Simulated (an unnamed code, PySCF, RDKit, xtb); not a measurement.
# MgHClO: which of the isomers drawn lies lowest?

Which of a sample of isomers of MgHClO is the most stable in the gas at 298.15 K, and what are its properties? The sample is small against all isomers, and the most stable one of this formula need not be in it. One structure proposed beforehand is put among the starts (marked given), to see whether the search confirms or beats it.

The funnel: GFN2-xTB relaxations, single points with a density functional, relaxations at PBE0-D4/def2-SVP, harmonic vibrations, and a last energy at a higher level. All values are calculated.

1 further run of the same task is left out (set aside as unsound or not needed).

## (1) Drawing up candidates

Isomers were drawn by moving bonds and hydrogen atoms under normal valences; this is a sample, not all of them. O–O, O–halogen and N–halogen bonds and N–N–N chains are not drawn. That gives 1 candidate.

```csv
label,SMILES,spin
c846,[OH][Mg][Cl],singlet
```

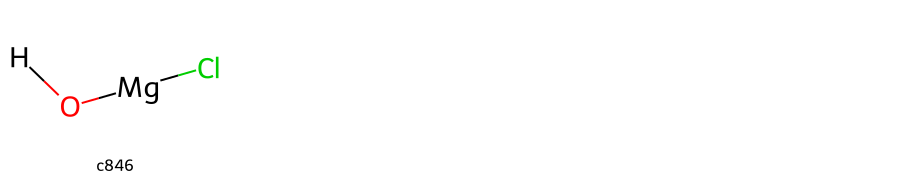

Structural formulas of the candidates.

Candidates are built by distance geometry, with a force field where one applies, in up to four conformers (letters a to d). 6 more come from a given structure, shaken or with two atoms exchanged.

## (2) First filter: tight binding

All 8 starts are relaxed the same way. One of them, c441 (given structure shaken), in full:

Input file start.xyz:

```xyz
4
c441
Cl     0.602836    -2.021613     0.671664
Mg     0.464386    -0.488163     0.017350
O     -0.625292     1.031191    -0.290921
H     -1.169220     1.740625    -0.043051
```

Started as:

```sh
$ xtb start.xyz --gfn 2 --opt --uhf 2
```

The log of the run (excerpt; [...] marks lines left out):

```text
* xtb version 6.7.1
[...]
          :  # basis functions                  25          :
[...]
          :  # electrons                        16          :
[...]
          :  Hamiltonian                  GFN2-xTB          :
[...]
          :  net charge                          0          :
          :  unpaired electrons                  2          :
[...]
   *** convergence criteria satisfied after 53 iterations ***
[...]
   *** GEOMETRY OPTIMIZATION CONVERGED AFTER 18 ITERATIONS ***
[...]
   *** convergence criteria satisfied after 3 iterations ***
[...]
         ::                     SUMMARY                     ::
         :::::::::::::::::::::::::::::::::::::::::::::::::::::
         :: total energy              -9.623592894361 Eh    ::
         :: gradient norm              0.000708673867 Eh/a0 ::
         :: HOMO-LUMO gap              8.219602117854 eV    ::
         ::.................................................::
         :: SCC energy                -9.646845503153 Eh    ::
         :: -> isotropic ES            0.071092304248 Eh    ::
         :: -> anisotropic ES          0.000313307028 Eh    ::
         :: -> anisotropic XC         -0.000488821554 Eh    ::
         :: -> dispersion             -0.001276836709 Eh    ::
         :: repulsion energy           0.023252608792 Eh    ::
         :: add. restraining           0.000000000000 Eh    ::
         :: total charge               0.000000000016 e     ::
         :::::::::::::::::::::::::::::::::::::::::::::::::::::
[...]
         9        1.0000           -0.3107762              -8.4567 (HOMO)
        10                         -0.0087114              -0.2371 (LUMO)
[...]
     #   Z          covCN         q      C6AA      α(0)
     1  17          0.713    -0.106   102.124    15.457
     2  12          1.413     0.303   136.643    29.482
     3   8          1.505    -0.495    22.917     6.456
     4   1          0.806     0.299     0.725     1.337
[...]
     #   Z sym  total        # sym  WBO       # sym  WBO       # sym  WBO
 ---------------------------------------------------------------------------
     1  17      0.668 --     2      0.464     3      0.201
     2  12      1.267 --     3      0.778     1      0.464
     3   8      1.863 --     4      0.883     2      0.778     1      0.201
     4   1      0.911 --     3      0.883
 ---------------------------------------------------------------------------
[...]
molecular dipole:
                 x           y           z       tot (Debye)
 q only:       -0.162       0.323      -0.066
   full:       -0.101       0.196      -0.038       0.568
molecular quadrupole (traceless):
[...]
          | TOTAL ENERGY               -9.623592894361 Eh   |
          | GRADIENT NORM               0.000708673867 Eh/α |
          | HOMO-LUMO GAP               8.219602117854 eV   |
           -------------------------------------------------
[...]
```

## (3) Distinct minima at GFN2-xTB

8 of the 8 relaxations converged; 4 ended on a minimum already found. 4 distinct structures remain:

```csv
label,start,SMILES after,spin,energy (kcal/mol)
c846a,given,[OH][Mg][Cl],singlet,0.0
c638,altered,[MgH][O][Cl] ‡,singlet,48.0
c848,altered,[O][Mg][ClH] ‡,singlet,60.7
c228,altered,[OH][Mg][Cl],triplet,65.7
```

‡ marks the bonded skeleton alone, with all bonds drawn single: no Lewis structure was assigned that passes a check against the bond lengths.

GFN2-xTB has no spin polarisation, so it can't rank spin states and is rough for open shells.

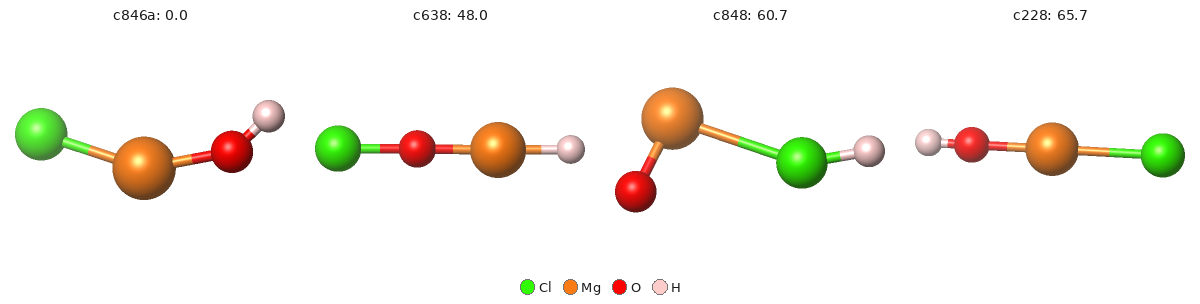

The 4 lowest minima that did not fall apart, with their GFN2-xTB energies in kcal/mol.

## (4) Single points on the low minima

A choice of the minima (the low ones first, few conformers of a pattern, up to a cap) and the lowest that fell apart get a single point at r2SCAN-D4/def2-SVP on the tight-binding geometry, and one at HF/STO-3G for comparison. The lowest singlets are also tried as triplets at the same geometry (label ending in t). The first, c846a:

Input file input.yaml:

```yaml
crystal:
  periodic: [false, false, false]
  atoms:
    - symbol: Cl
      position_ang: [0.819454, -2.241421, 0.845848]
    - symbol: Mg
      position_ang: [0.483300, -0.468753, -0.246600]
    - symbol: O
      position_ang: [-0.301840, 1.020698, -0.481124]
    - symbol: H
      position_ang: [-0.945314, 1.629176, -0.138524]
basis:
  gaussian:
    orbitals: def2-SVP
hamiltonian:
  xc: {name: r2SCAN}
  dispersion: d4
scf:
  lower_state_search: "off"
output: {orbitals: {seedname: orbitals}}
```

Started as:

```sh
$ dft run input.yaml --threads 2 --pin off --max-ram 5220MiB --events-out events.jsonl --progress --plain --runs-dir runs
```

The log of the run (excerpt; [...] marks lines left out):

```text
Warning: RAYON_NUM_THREADS=2 ignored (pool sized by the plan → 2); use --threads N
Functional definition: r2SCAN
  name "r2SCAN"
[...]
575 factors; their error is unknown
[...]
mean field -20023.39538062 eV, -735.8462078928 hartree, gradient 1.8e-6 eV, S^2 0.000000; 0 other end points of the search recorded, 0 dependent functions left out
reference -20023.39539393 eV, -735.8462083820 hartree; 19, 19 occupied and 36, 36 virtual orbitals, 575 factors
Total energy: -20023.40750675 eV, -735.8466535199 hartree
Checks for a lower state left out: stability, starts, cluster_reference, orbital_swaps, neighbouring_geometries, increment
```

It took 0.91 s on 2 threads of Arm Neoverse V1, shared host.

Relative energies in kcal/mol, each column from its lowest structure that stays in one piece:

```csv
label,SMILES,spin,GFN2-xTB,HF/STO-3G,r2SCAN-D4/def2-SVP
c846a,[OH][Mg][Cl],singlet,0.0,0.0,0.0
c228,[OH][Mg][Cl],triplet,65.7,120.4,102.1
c638,[MgH][O][Cl] ‡,singlet,48.0,102.7,107.0
c848,[O][Mg][ClH] ‡,singlet,60.7,207.6,126.1
c848t,[O][Mg][ClH] ‡,triplet,–,–,137.7
c638t,[MgH][O][Cl] ‡,triplet,–,–,184.2
```

‡ marks the bonded skeleton alone, with all bonds drawn single: no Lewis structure was assigned that passes a check against the bond lengths.

## (5) Third filter: density-functional geometries

3 candidates are relaxed at PBE0-D4/def2-SVP (chosen among the lowest in one piece, with other spins of them). The first, c846a:

Input file input.yaml:

```yaml
basis:
  gaussian:
    orbitals: def2-SVP
crystal:
  periodic: [false, false, false]
  atoms:
    - symbol: Cl
      position_ang: [0.819454, -2.241421, 0.845848]
    - symbol: Mg
      position_ang: [0.483300, -0.468753, -0.246600]
    - symbol: O
      position_ang: [-0.301840, 1.020698, -0.481124]
    - symbol: H
      position_ang: [-0.945314, 1.629176, -0.138524]
hamiltonian:
  xc: {name: PBE0}
  dispersion: d4
scf:
  lower_state_search: off
relax:
  f_tol: 0.003
```

Started as:

```sh
$ dft run input.yaml --threads 2 --pin off --max-ram 5220MiB --events-out events.jsonl --progress --plain --runs-dir runs
```

The log of the run (excerpt; [...] marks lines left out):

```text
Warning: RAYON_NUM_THREADS=2 ignored (pool sized by the plan → 2); use --threads N
[...]
Functional definition: PBE0
  name "PBE0"
[...]
511 factors; integrals over basis functions are off by at most 2.4e-4 eV
[...]
mean field -20016.64160245 eV, -735.5980111229 hartree, gradient 3.9e-7 eV, S^2 0.000000; 0 other end points of the search recorded, 0 dependent functions left out
[...]
reference -20016.64163349 eV, -735.5980122638 hartree; 19, 19 occupied and 36, 36 virtual orbitals, 511 factors
relax step   1: F+E_penalty+E_count = -20016.68563075 eV  Δ(F+E_penalty+E_count) = +0.000e0 eV  max|allowed force component| = 1.567e0 eV/Å  Δτ_max = 0.0000 Å  (15 SCF iters, accepted)
[...]
relax step   3: F+E_penalty+E_count = -20016.97854198 eV  Δ(F+E_penalty+E_count) = -8.587e-2 eV  max|allowed force component| = 4.021e-1 eV/Å  Δτ_max = 0.2000 Å  (19 SCF iters, accepted)
[...]
relax step  10: F+E_penalty+E_count = -20017.00382986 eV  Δ(F+E_penalty+E_count) = -1.069e-5 eV  max|allowed force component| = 2.390e-3 eV/Å  Δτ_max = 0.0053 Å  (14 SCF iters, accepted)
[...]
relax step  11: F+E_penalty+E_count = -20017.00383174 eV  Δ(F+E_penalty+E_count) = -1.875e-6 eV  max|allowed force component| = 2.924e-3 eV/Å  Δτ_max = 0.0033 Å  (13 SCF iters, accepted)
Total energy: -20017.00386155 eV, -735.6113238995 hartree
Atom 0 at     1.089585    -2.465527     0.674567 Å, force     0.000123    -0.000624     0.000378 eV/Å
Atom 1 at     0.233214    -0.515292     0.134011 Å, force     0.000158     0.000355    -0.000524 eV/Å
Atom 2 at    -0.448550     1.038354    -0.297239 Å, force    -0.001399     0.002924    -0.000658 eV/Å
Atom 3 at    -0.818649     1.882165    -0.531739 Å, force     0.001118    -0.002655     0.000804 eV/Å
Dipole moment:    -0.175971     0.400444    -0.110829 e Å
Checks for a lower state left out: stability, starts, cluster_reference, orbital_swaps, neighbouring_geometries, increment
```

Run time: 8.1 s. Hardware: 2 threads of Arm Neoverse V1, shared host.

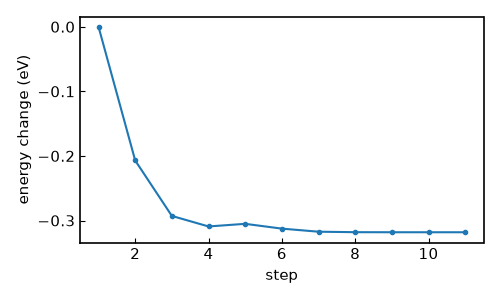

Energy along the run, all evaluated steps.

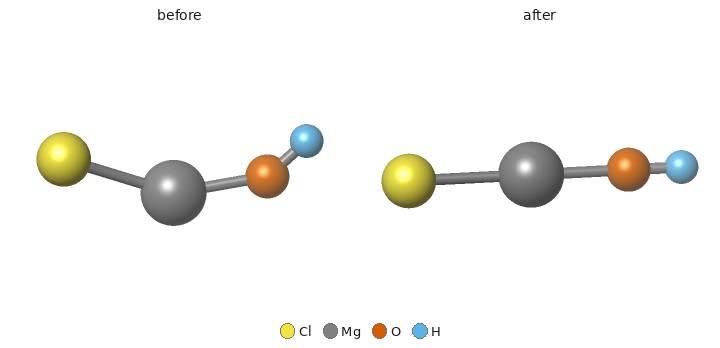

Before and after, at one scale.

After the run. Bond lengths: Cl1–Mg2 2.197 Å, Mg2–O3 1.751 Å, O3–H4 0.951 Å. Angles: Cl1–Mg2–O3 180.0°, Mg2–O3–H4 180.0°.

## (6) Ranking at PBE0-D4/def2-SVP

```csv
label,spin,r2SCAN-D4/def2-SVP (kcal/mol),"PBE0-D4/def2-SVP, relaxed (kcal/mol)",time
c846a,singlet,0.0,0.0,8.1 s
c228,triplet,102.1,78.6,3.1 min
c638,singlet,107.0,106.5,4.5 s
```

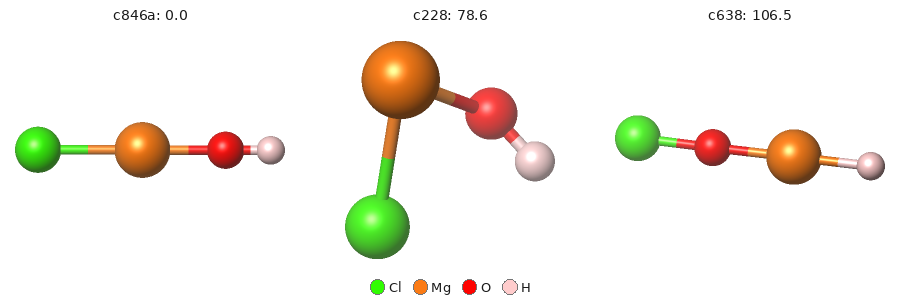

The relaxed structures, with energies at PBE0-D4/def2-SVP in kcal/mol.

## (7) Vibrations and thermal terms

The lowest few in one piece go on as finalists. Harmonic vibrations at PBE0-D4/def2-SVP test each finalist and give the zero-point energy and the thermal terms. The first, c846a:

Input file input.yaml:

```yaml
crystal:
  periodic: [false, false, false]
  atoms:
    - {symbol: Cl, position_ang: [0.000000, 0.000000, -2.761116]}
    - {symbol: Mg, position_ang: [0.000000, 0.000000, -0.563620]}
    - {symbol: O, position_ang: [0.000000, 0.000000, 1.186978]}
    - {symbol: H, position_ang: [0.000000, 0.000000, 2.137757]}
basis:
  gaussian: {orbitals: def2-SVP}
scf: {lower_state_search: "off"}
hamiltonian: {xc: {name: PBE0}, dispersion: d4}
phonons: {}
```

Started as:

```sh
$ dft run input.yaml --threads 2 --pin off --max-ram 5220MiB --events-out events.jsonl --progress --plain --runs-dir runs
```

The log of the run (excerpt; [...] marks lines left out):

```text
Warning: RAYON_NUM_THREADS=2 ignored (pool sized by the plan → 2); use --threads N
[... 2 set-up lines as earlier in the session ...]
[...]
513 factors; integrals over basis functions are off by at most 2.8e-4 eV
[...]
mean field -20016.96231377 eV, -735.6097970468 hartree, gradient 4.1e-7 eV, S^2 0.000000; 0 other end points of the search recorded, 0 dependent functions left out
[...]
reference -20016.96234359 eV, -735.6097981424 hartree; 19, 19 occupied and 36, 36 virtual orbitals, 513 factors
[...]
513 factors; integrals over basis functions are off by at most 2.8e-4 eV
mean field -20016.96231302 eV, -735.6097970191 hartree, gradient 2.0e-6 eV, S^2 0.000000; 0 other end points of the search recorded, 0 dependent functions left out
[...]
reference -20016.96234283 eV, -735.6097981147 hartree; 19, 19 occupied and 36, 36 virtual orbitals, 513 factors
[...]
513 factors; integrals over basis functions are off by at most 2.8e-4 eV
[...]
513 factors; integrals over basis functions are off by at most 2.8e-4 eV
mean field -20016.96213314 eV, -735.6097904087 hartree, gradient 2.1e-6 eV, S^2 0.000000; 0 other end points of the search recorded, 0 dependent functions left out
[...]
reference -20016.96216296 eV, -735.6097915045 hartree; 19, 19 occupied and 36, 36 virtual orbitals, 513 factors
Total energy: -20017.00386869 eV, -735.6113241620 hartree
Atom 0 at     0.000000     0.000000    -2.761116 Å, force    -0.000000    -0.000000    -0.000679 eV/Å
Atom 1 at     0.000000     0.000000    -0.563620 Å, force     0.000000     0.000000     0.000333 eV/Å
Atom 2 at     0.000000     0.000000     1.186978 Å, force    -0.000000    -0.000000     0.003399 eV/Å
Atom 3 at     0.000000     0.000000     2.137757 Å, force     0.000000    -0.000000    -0.003053 eV/Å
Dipole moment:    -0.000000    -0.000000     0.451227 e Å
Vibrations: 131.75 131.75 158.14 158.14 411.50 863.28 4105.44 cm⁻¹, zero-point energy 0.369474 eV
Checks for a lower state left out: stability, starts, cluster_reference, orbital_swaps, neighbouring_geometries, increment
```

Run time: 12 s. Hardware: 2 threads of Arm Neoverse V1, shared host.

## (8) c638 is a saddle point: moving off it

The lowest mode of c638 is imaginary, 37i cm⁻¹. The structure is pushed 0.25 Å along it and relaxed again.

Input file input.yaml:

```yaml
crystal:
  periodic: [false, false, false]
  atoms:
    - {symbol: Cl, position_ang: [-0.010471, -0.062381, -2.548719]}
    - {symbol: Mg, position_ang: [-0.000548, -0.069071, 0.867374]}
    - {symbol: O, position_ang: [0.006267, 0.248393, -0.916026]}
    - {symbol: H, position_ang: [-0.007963, -0.236331, 2.566975]}
basis:
  gaussian:
    orbitals: def2-SVP
magnetization:
  spin_polarized: false
hamiltonian:
  xc: pbe0
  dispersion: d4
scf:
  lower_state_search: "off"
relax:
  f_tol: 0.003
```

Started as:

```sh
$ dft run input.yaml --threads 2 --pin off --max-ram 5220MiB --events-out events.jsonl --progress --plain --runs-dir runs
```

The log of the run (excerpt; [...] marks lines left out):

```text
Warning: RAYON_NUM_THREADS=2 ignored (pool sized by the plan → 2); use --threads N
[...]
[... 2 set-up lines as earlier in the session ...]
[...]
518 factors; integrals over basis functions are off by at most 4.7e-4 eV
[...]
mean field -20012.32993875 eV, -735.4395604046 hartree, gradient 3.4e-6 eV, S^2 0.000000; 0 other end points of the search recorded, 0 dependent functions left out
[...]
reference -20012.32996914 eV, -735.4395615215 hartree; 19, 19 occupied and 36, 36 virtual orbitals, 518 factors
relax step   1: F+E_penalty+E_count = -20012.37928009 eV  Δ(F+E_penalty+E_count) = +0.000e0 eV  max|allowed force component| = 4.349e-1 eV/Å  Δτ_max = 0.0000 Å  (14 SCF iters, accepted)
[...]
relax step   4: F+E_penalty+E_count = -20012.38880885 eV  Δ(F+E_penalty+E_count) = -1.396e-4 eV  max|allowed force component| = 3.265e-2 eV/Å  Δτ_max = 0.0036 Å  (12 SCF iters, accepted)
[...]
relax step  14: F+E_penalty+E_count = -20012.47389168 eV  Δ(F+E_penalty+E_count) = -3.351e-5 eV  max|allowed force component| = 9.970e-3 eV/Å  Δτ_max = 0.0035 Å  (13 SCF iters, accepted)
[...]
relax step  15: F+E_penalty+E_count = -20012.47389540 eV  Δ(F+E_penalty+E_count) = -3.717e-6 eV  max|allowed force component| = 1.725e-3 eV/Å  Δτ_max = 0.0006 Å  (14 SCF iters, accepted)
Total energy: -20012.47393248 eV, -735.4448520767 hartree
Atom 0 at    -0.029559    -0.543660    -1.915989 Å, force    -0.000018    -0.000406    -0.000267 eV/Å
Atom 1 at     0.000851     0.030192     0.654628 Å, force     0.000024     0.000727    -0.001725 eV/Å
Atom 2 at     0.035996     0.923792    -1.012299 Å, force     0.000004    -0.000004     0.001046 eV/Å
Atom 3 at    -0.020003    -0.529714     2.243263 Å, force    -0.000010    -0.000317     0.000946 eV/Å
Dipole moment:    -0.006978    -0.171849     0.217453 e Å
Checks for a lower state left out: stability, starts, cluster_reference, orbital_swaps, neighbouring_geometries, increment
```

It took 11 s on 2 threads of Arm Neoverse V1, shared host.

The energy changes by -2.06 kcal/mol.

## (9) Zero-point energy and free-energy terms

At 298.15 K and 1 atm, ideal gas, rigid rotor and harmonic oscillator:

```csv
label,SMILES,spin,point group,lowest mode (cm⁻¹),zero-point (kcal/mol),G − E (kcal/mol)
c846a,[OH][Mg][Cl],singlet,C∞v,132,8.5,-8.0
c228,[OH][Mg][Cl],triplet,C1,258,8.3,-9.9
c638,[O]1[MgH][Cl]1 ‡,singlet,Cs,130,5.4,-11.8
```

Chiral structures get −RT ln 2 for their mirror image.

‡ marks the bonded skeleton alone, with all bonds drawn single: no Lewis structure was assigned that passes a check against the bond lengths.

## (10) Energies at the top level

Each finalist gets a single point at CCSD(T)/def2-TZVP.

c846a, CCSD(T)/def2-TZVP:

Input file input.yaml:

```yaml
crystal:
  periodic: [false, false, false]
  atoms:
    - {symbol: Cl, position_ang: [0.000000, 0.000000, -2.761116]}
    - {symbol: Mg, position_ang: [0.000000, 0.000000, -0.563620]}
    - {symbol: O, position_ang: [0.000000, 0.000000, 1.186978]}
    - {symbol: H, position_ang: [0.000000, 0.000000, 2.137757]}
basis:
  gaussian: {orbitals: def2-TZVP}
correlation: {method: ccsd_t, frozen_orbitals: {Cl: 5, O: 1, Mg: 1, H: 0}}
```

Started as:

```sh
$ dft run input.yaml --threads 2 --pin off --max-ram 5220MiB --events-out events.jsonl --progress --plain --runs-dir runs
```

The log of the run (excerpt; [...] marks lines left out):

```text
Warning: RAYON_NUM_THREADS=2 ignored (pool sized by the plan → 2); use --threads N
Functional definition: HF
  name "HF"
[...]
742 factors; integrals over basis functions are off by at most 1.6e-3 eV
[...]
mean field -19992.93777613 eV, -734.7269115728 hartree, gradient 8.0e-6 eV, S^2 0.000000; 0 other end points of the search recorded, 0 dependent functions left out
7 core orbitals not correlated: weight in the atoms' cores, before any rotation towards them, 1.000 or more for the frozen orbitals, at most 0.000 for the correlated occupied ones
reference -19992.93777613 eV, -734.7269115728 hartree; 12, 12 occupied and 87, 87 virtual orbitals, 742 factors
second order -16.96655379 eV of doubles, -0.00000000 eV of singles
cycle   1  -17.27139354 eV  change   -3.0e-1 eV  update   7.1e-2
[...]
cycle   9  -17.59705591 eV  change   -4.2e-6 eV  update   1.1e-5
perturbative correction -0.49347495 eV, -0.0181348700 hartree
Total energy: -20011.02830699 eV, -735.3917263198 hartree
```

Wall time 3.6 s (2 threads of Arm Neoverse V1, shared host); peak memory 0.34 GiB.

## (11) c228 at CCSD(T)/def2-TZVP

Input file input.yaml:

```yaml
crystal:
  periodic: [false, false, false]
  atoms:
    - symbol: Cl
      position_ang: [1.097799, -1.155872, -0.400029]
    - symbol: Mg
      position_ang: [-0.430563, -0.804286, 1.383694]
    - symbol: O
      position_ang: [-0.409242, 0.725100, 0.120952]
    - symbol: H
      position_ang: [0.322822, 1.315092, -0.111479]
basis:
  gaussian:
    orbitals: def2-TZVP
magnetization:
  spin_polarized: true
  initial_magnetization: 2
correlation:
  method: ccsd_t
  frozen_orbitals: {Cl: 5, O: 1, Mg: 1, H: 0}
scf:
  omitted_lower_state_checks: [cluster_reference]
```

Started as:

```sh
$ dft run input.yaml --threads 2 --pin off --max-ram 5220MiB --events-out events.jsonl --progress --plain --runs-dir runs
```

The log of the run (excerpt; [...] marks lines left out):

```text
Warning: RAYON_NUM_THREADS=2 ignored (pool sized by the plan → 2); use --threads N
[... 2 set-up lines as earlier in the session ...]
[...]
740 factors; integrals over basis functions are off by at most 1.1e-3 eV
[...]
mean field -19989.81451406 eV, -734.6121338086 hartree, gradient 2.0e-6 eV, S^2 2.015737; 5 other end points of the search recorded, 0 dependent functions left out
7 core orbitals not correlated: weight in the atoms' cores, before any rotation towards them, 1.000 or more for the frozen orbitals, at most 0.000 for the correlated occupied ones
reference -19989.81451406 eV, -734.6121338086 hartree; 13, 11 occupied and 86, 88 virtual orbitals, 740 factors
second order -15.68101454 eV of doubles, -0.00000000 eV of singles
cycle   1  -16.28483674 eV  change   -6.0e-1 eV  update   9.2e-2
[...]
cycle  17  -16.81425763 eV  change   -2.3e-5 eV  update   2.0e-5
perturbative correction -0.52343606 eV, -0.0192359205 hartree
Total energy: -20007.15220775 eV, -735.2492823000 hartree
Checks for a lower state left out: cluster_reference
```

Wall time 41 s (2 threads of Arm Neoverse V1, shared host); peak memory 0.91 GiB.

[end of part 1 of 2]
